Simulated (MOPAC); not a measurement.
**CH3Mg (SMILES [CH3][Mg]) at MNDOD**

Aim: the adiabatic ionisation energy of CH3Mg at MNDOD, from 2 runs. 

The results are computed with MOPAC 23.2.5.

17 further runs of the same task are left out: 1 that didn't finish, 16 set aside as unsound or not needed.

## 1. The molecule

The species is CH3Mg (5 atoms), meant as a doublet with charge 0. As SMILES, `[CH3][Mg]`. All atoms were displaced at random from a relaxed shape. The run starts from this shape.

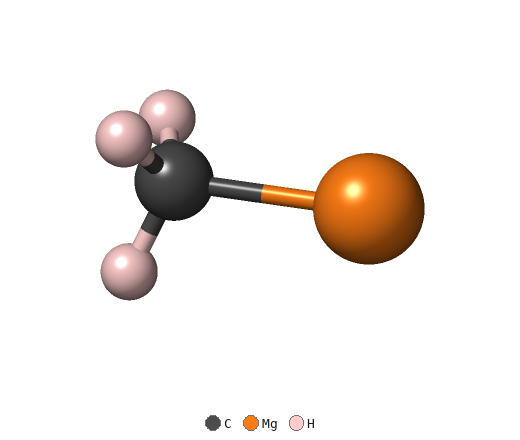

The structure, seen from a chosen angle (carbon dark grey, magnesium orange, hydrogen pink).

## 2. A geometry optimisation at MNDOD

The input, mol.mop:

```
MNDOD GNORM=0.05 EF GRADIENTS MULLIK UHF DOUBLET CYCLES=300 DISP AUX(PRECISION=6) T=10M THREADS=1
CH3Mg

C      0.093490 +1    -0.161766 +1    -0.117590 +1
Mg    -0.834128 +1     1.405036 +1     0.994817 +1
H      0.344550 +1    -0.984218 +1     0.552579 +1
H     -0.580489 +1    -0.522149 +1    -0.871949 +1
H      1.009085 +1     0.196673 +1    -0.596915 +1
```

The run is started by

```bash
mopac mol.mop
```

mol.out:

```text
MOPAC v23.2.5
MNDOD CALCULATION RESULTS
[...]
 *  GNORM      - EXIT WHEN GRADIENT NORM DROPS BELOW 0.050
[...]
           Empirical Formula: C H3 Mg  =     5 atoms
      MOLECULAR POINT GROUP   :   C1
[...]
 CYCLE:     1 TIME:   0.004 TIME LEFT: 10.00M  GRAD.:    65.866 HEAT:  43.66825
[...]
 CYCLE:    14 TIME:   0.004 TIME LEFT: 10.00M  GRAD.:     0.049 HEAT:  40.88600
[...]
     SCF FIELD WAS ACHIEVED
[...]
                              SUM =         40.88600 KCAL/MOL = FINAL HEAT OF FORMATION
          TOTAL ENERGY            =       -192.97135 EV
          ELECTRONIC ENERGY       =       -416.12782 EV
          CORE-CORE REPULSION     =        223.15647 EV
          COSMO AREA              =         78.69 SQUARE ANGSTROMS
          COSMO VOLUME            =         60.58 CUBIC ANGSTROMS
          GRADIENT NORM           =          0.04898          =       0.02190 PER ATOM
          IONIZATION POTENTIAL    =          7.525517 EV
          ALPHA SOMO LUMO (EV)    =         -7.526  1.657
          BETA  SOMO LUMO (EV)    =         -9.598 -0.374
          NO. OF ALPHA ELECTRONS  =          5
          NO. OF BETA  ELECTRONS  =          4
          MOLECULAR WEIGHT        =         39.3397         POINT GROUP:  C3v
[...]
                             CARTESIAN COORDINATES
   1    C        0.065063798    -0.114656562    -0.080067360
   2   Mg       -0.803169477     1.356007465     0.958642195
   3    H        0.335435870    -0.969232020     0.580338392
   4    H       -0.613719776    -0.501230755    -0.873360839
   5    H        0.997532922     0.238905257    -0.575151861
           Empirical Formula: C H3 Mg  =     5 atoms
      MOLECULAR POINT GROUP   :   C3v
[...]
              NET ATOMIC CHARGES AND DIPOLE CONTRIBUTIONS
  ATOM NO.   TYPE          CHARGE      No. of ELECS.   s-Pop       p-Pop
    1          C          -0.380033        4.3800     1.27658     3.10345
    2         Mg           0.391126        1.6089     1.20944     0.39943
    3          H          -0.003654        1.0037     1.00365
    4          H          -0.003724        1.0037     1.00372
    5          H          -0.003715        1.0037     1.00372
 DIPOLE           X         Y         Z       TOTAL
 POINT-CHG.    -1.640     2.778     1.963     3.776
 HYBRID         0.729    -1.235    -0.873     1.680
 SUM           -0.911     1.543     1.089     2.097
[...]
                    (S**2)  =    0.760131
[...]
 * JOB ENDED NORMALLY *
[...]
```

Wall time 0.08 s (1 thread of Arm Neoverse N1, shared host).

Step by step:

| step | energy from the first frame kept (eV) | largest force (eV/Å) |
| --- | --- | --- |
| 0 | 0.0000 | 1.9898 |
| 1 | -0.0497 | 1.5138 |
| 2 | -0.0941 | 1.2166 |
| 3 | -0.1081 | 0.6779 |
| 4 | -0.1180 | 0.1779 |
| 5 | -0.1197 | 0.1589 |
| 6 | -0.1205 | 0.0422 |
| 7 | -0.1206 | 0.0195 |
| 8 | -0.1206 | 0.0189 |
| 9 | -0.1206 | 0.0108 |
| 10 | -0.1206 | 0.0111 |
| 11 | -0.1206 | 0.0136 |
| 12 | -0.1206 | 0.0075 |
| 13 | -0.1206 | 0.0016 |

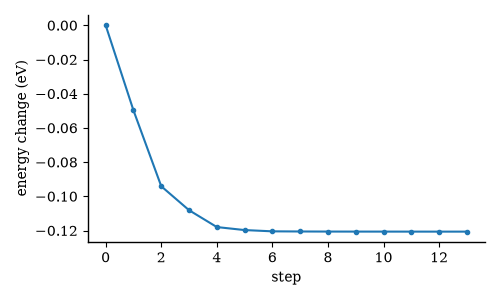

Energy along the run.

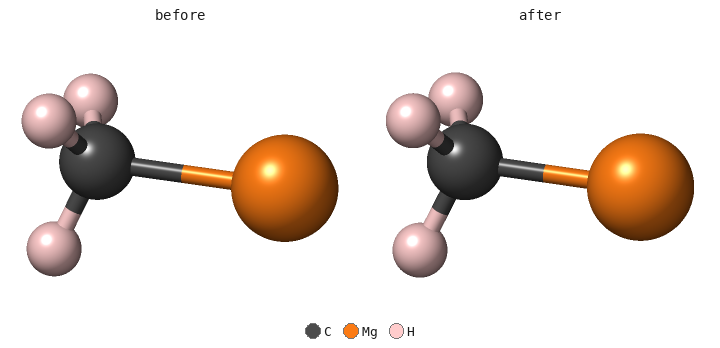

Before and after, at one scale.

After the run. Bond lengths: C1–Mg2 1.999 Å, C1–H3 1.113 Å, C1–H4 1.113 Å, C1–H5 1.113 Å. Angles: Mg2–C1–H3 111.2°, Mg2–C1–H4 111.2°, Mg2–C1–H5 111.2°, H3–C1–H4 107.7°, H3–C1–H5 107.7°, H4–C1–H5 107.7°.

## 3. The singlet cation: a geometry optimisation at MNDOD

The input, calc.mop:

```
disp cycles=300 gnorm=0.05 charge=1 mndod aux(precision=9) threads=1
CH3Mg optimise

C      0.065064 +1    -0.114657 +1    -0.080067 +1
Mg    -0.803169 +1     1.356007 +1     0.958642 +1
H      0.335436 +1    -0.969232 +1     0.580338 +1
H     -0.613720 +1    -0.501231 +1    -0.873361 +1
H      0.997533 +1     0.238905 +1    -0.575152 +1
```

The run is started by

```bash
mopac calc.mop
```

calc.out:

```text
MOPAC v23.2.5
MNDOD CALCULATION RESULTS
[...]
 *  GNORM      - EXIT WHEN GRADIENT NORM DROPS BELOW 0.050
[...]
           Empirical Formula: C H3 Mg  =     5 atoms
      MOLECULAR POINT GROUP   :   C3v
[...]
 CYCLE:     1 TIME:   0.004 TIME LEFT:  2.00D  GRAD.:    27.634 HEAT:  211.1444
[...]
 CYCLE:    11 TIME:   0.004 TIME LEFT:  2.00D  GRAD.:     0.049 HEAT:  209.8621
[...]
     SCF FIELD WAS ACHIEVED
[...]
                              SUM =        209.86211 KCAL/MOL = FINAL HEAT OF FORMATION
          TOTAL ENERGY            =       -185.64399 EV
          ELECTRONIC ENERGY       =       -411.49890 EV
          CORE-CORE REPULSION     =        225.85490 EV
          COSMO AREA              =         77.55 SQUARE ANGSTROMS
          COSMO VOLUME            =         59.73 CUBIC ANGSTROMS
          GRADIENT NORM           =          0.04939          =       0.02209 PER ATOM
          IONIZATION POTENTIAL    =         16.040258 EV
          HOMO LUMO ENERGIES (EV) =        -16.040 -7.129
          NO. OF FILLED LEVELS    =          4
          MOLECULAR WEIGHT        =         39.3397         POINT GROUP:  C3v
[...]
                             CARTESIAN COORDINATES
   1    C        0.049917707    -0.089234795    -0.062183788
   2   Mg       -0.779050830     1.315407017     0.930012730
   3    H        0.314127232    -0.937084769     0.614673474
   4    H       -0.643346654    -0.465206182    -0.852558342
   5    H        0.982318717     0.282345818    -0.551436052
           Empirical Formula: C H3 Mg  =     5 atoms
      MOLECULAR POINT GROUP   :   C3v
[...]
              NET ATOMIC CHARGES AND DIPOLE CONTRIBUTIONS
  ATOM NO.   TYPE          CHARGE      No. of ELECS.   s-Pop       p-Pop
    1          C          -0.307604        4.3076     1.26533     3.04228
    2         Mg           1.097209        0.9028     0.68364     0.21915
    3          H           0.070190        0.9298     0.92981
    4          H           0.070125        0.9299     0.92988
    5          H           0.070080        0.9299     0.92992
 DIPOLE           X         Y         Z       TOTAL
 POINT-CHG.    -1.801     3.052     2.156     4.148
 HYBRID        -0.551     0.935     0.659     1.269
 SUM           -2.352     3.986     2.815     5.417
[...]
 * JOB ENDED NORMALLY *
[...]
```

Run time: 0.06 s. Hardware: 1 thread of Arm Neoverse N1, shared host.

Steps, from the record of the run:

| step | energy from the first frame kept (eV) | largest force (eV/Å) |
| --- | --- | --- |
| 0 | 0.0000 | 1.0466 |
| 1 | -0.0331 | 0.5123 |
| 2 | -0.0354 | 0.9431 |
| 3 | -0.0503 | 0.5776 |
| 4 | -0.0506 | 0.5729 |
| 5 | -0.0550 | 0.2154 |
| 6 | -0.0554 | 0.0876 |
| 7 | -0.0556 | 0.0164 |
| 8 | -0.0556 | 0.0167 |
| 9 | -0.0556 | 0.0038 |
| 10 | -0.0556 | 0.0011 |

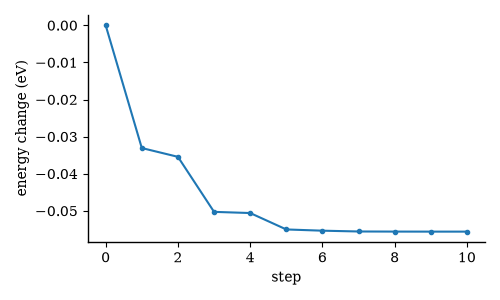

Energy along the run.

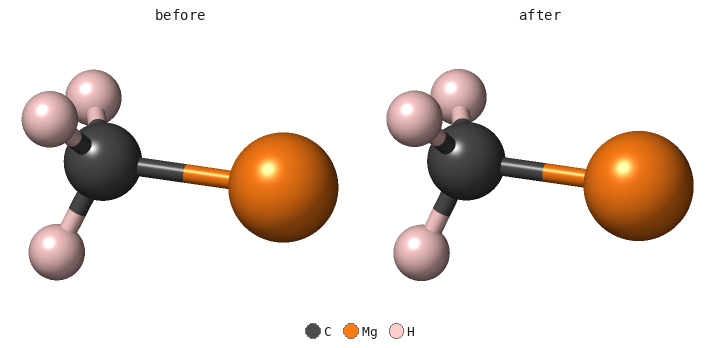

Before and after, at one scale.

After the run. Bond lengths: C1–Mg2 1.909 Å, C1–H3 1.117 Å, C1–H4 1.117 Å, C1–H5 1.117 Å. Angles: Mg2–C1–H3 110.3°, Mg2–C1–H4 110.2°, Mg2–C1–H5 110.2°, H3–C1–H4 108.7°, H3–C1–H5 108.7°, H4–C1–H5 108.7°.

## 4. Outcome

Level: MNDOD.

| quantity | value |
| --- | --- |
| run 1, MNDOD: total energy at the end | -7.09157 Eh |
| run 1, MNDOD: dipole moment | 2.10 D |
| run 1, MNDOD: HOMO energy (over α and β) | -7.53 eV |
| run 1, MNDOD: LUMO energy (over α and β) | -0.37 eV |
| run 1, MNDOD: heat of formation | 40.9 kcal/mol |
| run 1, MNDOD: ⟨S²⟩ | 0.760 |
| singlet cation: total energy at the end | -6.82229 Eh |
| singlet cation: HOMO energy | -16.04 eV |
| singlet cation: LUMO energy | -7.13 eV |
| singlet cation: HOMO–LUMO gap | 8.91 eV |
| singlet cation: heat of formation | 209.9 kcal/mol |
| adiabatic ionisation energy (to the singlet cation, no zero-point term) | 7.327 eV |

What this shows: The adiabatic ionisation energy (to the singlet cation, no zero-point term) is 7.33 eV (707 kJ/mol). The optimisation (run 1, MNDOD) took 13 steps and changed the energy by -0.121 eV. The optimisation (singlet cation) took 10 steps and changed the energy by -0.056 eV.
